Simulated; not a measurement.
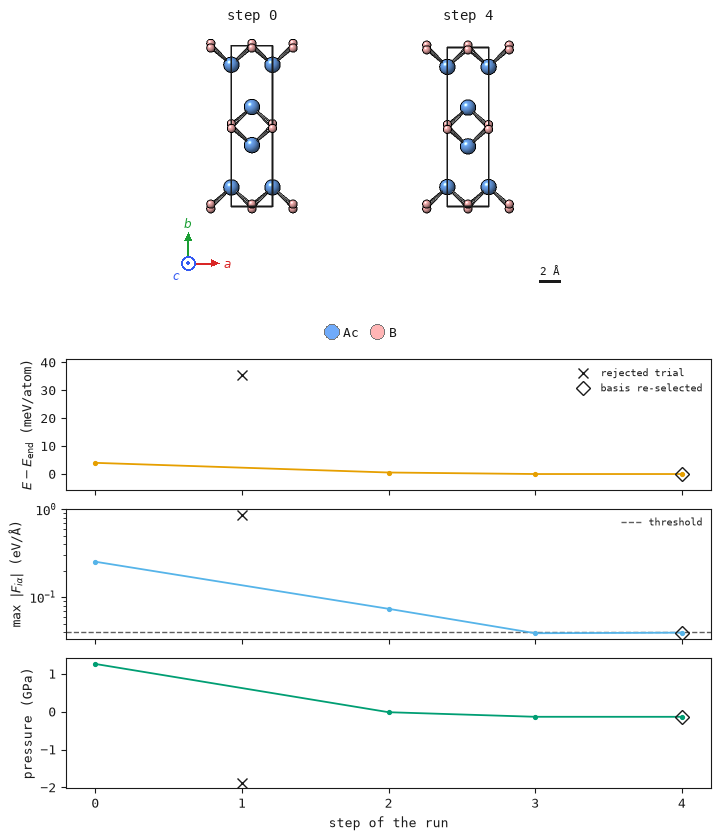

First and last geometry of a relaxation of solid AcB (built on the CrB type) (coarse preliminary run), with the history of the run. The picture is a ball-and-stick view of the conventional cell (2 times the calculation's cell), seen along the c axis. Lengths and directions refer to the drawn axes.

Case: volume 24.850 Å^3/atom.

All numbers below come from an electronic-structure code, DFT PBE, scalar-relativistic, plane waves, PAW.

Input file:
```yaml
crystal:
  lattice:
    - [1.9627230135, -7.6729798017, 0.0]
    - [1.9627230135, 7.6729798017, 0.0]
    - [0.0, 0.0, 3.3001931892]
  atoms:
    - { symbol: Ac, position: [0.8812522054, 0.1187477946, 0.25] }
    - { symbol: Ac, position: [0.1187477946, 0.8812522054, 0.75] }
    - { symbol: B, position: [0.5145170161, 0.4854829839, 0.25] }
    - { symbol: B, position: [0.4854829839, 0.5145170161, 0.75] }
basis:
  ecutwfc: 600
  ecutrho_ratio: 5
kpoints:
  mp_grid: { grid: [6, 6, 4] }
hamiltonian:
  xc: pbe
scf:
  occupations: { method: gaussian, width: 0.05 }
output:
  forces: true
  stress: true
  eigenvalues: true
relax:
  f_tol: 0.04
  max_steps: 40
  cell: { stress_tol: 0.4, fix: [volume] }
```

**What do the curves and the structures tell?**

It converged. The largest moves relative to the cell, 0.050 Å, are those of Ac1 and Ac2. Ac2 goes along −b. Largest moves by element: Ac 0.050 Å, B 0.005 Å. The drawn cell changes at constant volume: a 3.925 → 3.937 Å (+0.3 %), b 15.346 → 15.174 Å (−1.1 %), c 3.300 → 3.327 Å (+0.8 %). Some distances before and after: Ac1–B3 2.835 → 2.862 Å, Ac1–Ac1 3.300 → 3.327 Å, Ac1–B4 3.022 → 3.048 Å, B3–B4 1.709 → 1.724 Å. The space group stays Cmcm (No. 63). The energy falls by 4.0 meV per atom in 2 accepted moves (4 points after the start). The largest force component goes from 0.25 to 0.039 eV/Å. Pressure: 1.26 GPa at the start and −0.13 GPa at the end. The line search rejected the trial step at point 1 of the run. At 1 point the geometry stayed and the basis and grid were re-selected for the new cell (energy shift of less than 0.05 meV per atom at most each time).

Limits of the set-up: the k-point mesh is coarse for a cell with partly filled bands.

Run time: the PBE fixed-volume relaxation behind this (4 atoms in its input) took 1.7 min of wall time on 2 threads (processor not recorded). The program was a development build.
